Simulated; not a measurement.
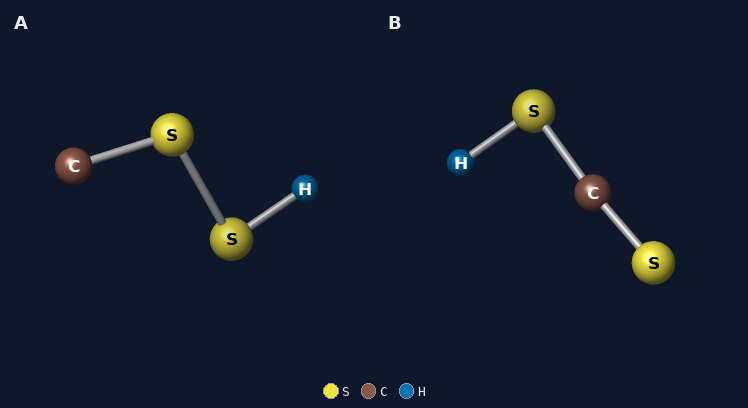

2 stationary structures of one formula. The species has charge +1 and is a spin singlet. Geometries: PBE0-D4/def2-TZVP. Electronic energies: RHF-CCSD(T) (frozen core)/def2-TZVPP, without zero-point energy. No frequency run is at hand to confirm each as a minimum.

Question: Rank them by energy, lowest first.

Answer: B is lowest; A lies 3.915 eV above it (Cs).

Give E(B) − E(A) in eV at these levels too: PBE0-D4/def2-TZVPP; PBE0-D4/def2-TZVP; PBE-D4/def2-TZVPP; RHF-CCSD(T) (frozen core)/def2-TZVPP; ωB97M-V/def2-TZVPP; B3LYP-D4/def2-TZVPP; r2SCAN-D4/def2-TZVPP.

```
                               level  E(B) − E(A) (eV)
                  PBE0-D4/def2-TZVPP            −4.075
                   PBE0-D4/def2-TZVP            −4.078
                   PBE-D4/def2-TZVPP            −4.039
RHF-CCSD(T) (frozen core)/def2-TZVPP            −3.915
                  ωB97M-V/def2-TZVPP            −3.911
                 B3LYP-D4/def2-TZVPP            −4.002
                r2SCAN-D4/def2-TZVPP            −4.144
```

Cost: 14 timed runs behind this (inputs of 4 atoms) took 1.6 to 19 s of wall time each (median 4.2 s), on 2 threads of Intel Xeon Platinum 8259CL. Among them: PBE0-D4/def2-TZVPP (2 runs), 2.1 to 2.5 s each; PBE0-D4/def2-TZVP (2 runs), 13 to 19 s each. This isn't a like-for-like benchmark. The hosts were shared, and the program was a development build.
